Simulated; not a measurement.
# Infrared lines of ZnH₂

ZnH₂, trigonal, space group P3̄m1 (No. 164); a = 2.739 Å and c = 4.262 Å. The modes were computed with PBEsol by linear response (a plane-wave cutoff of 420 eV and 12 × 12 × 6 k-points). Each line is drawn with a width of 6 cm⁻¹, chosen for the plot; the lines are those of transverse modes, and the longitudinal ones of polar modes lie higher.

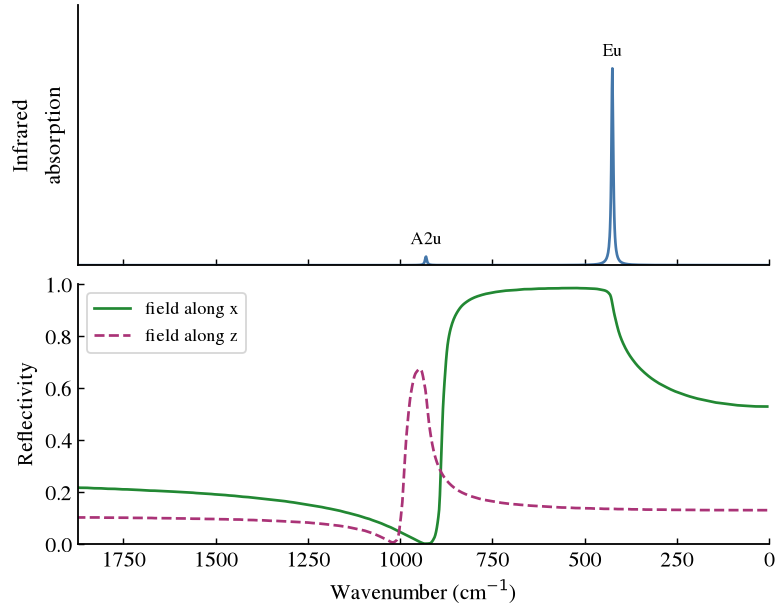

The primitive cell has three atoms, so there are 6 optical modes at the zone centre; they fall on four frequencies. The strongest infrared line is the Eu one at 424.8 cm⁻¹. With the field along x more than 80 % of the light is reflected from about 405 to 865 cm⁻¹: the reststrahlen band. The reflectivity treats each mode as an oscillator whose damping is assumed to be 2 % of its frequency.

The structure was drawn up for calculations; no measured crystal of this kind stands behind it.

Measured cost: 19 s on 4 threads of Intel Xeon Platinum 8375C at 2.90GHz (Ice Lake), shared host (DFPT phonons, PBEsol, ZnH2, 3 atoms, k-mesh 12×12×6, cutoff 420 eV).
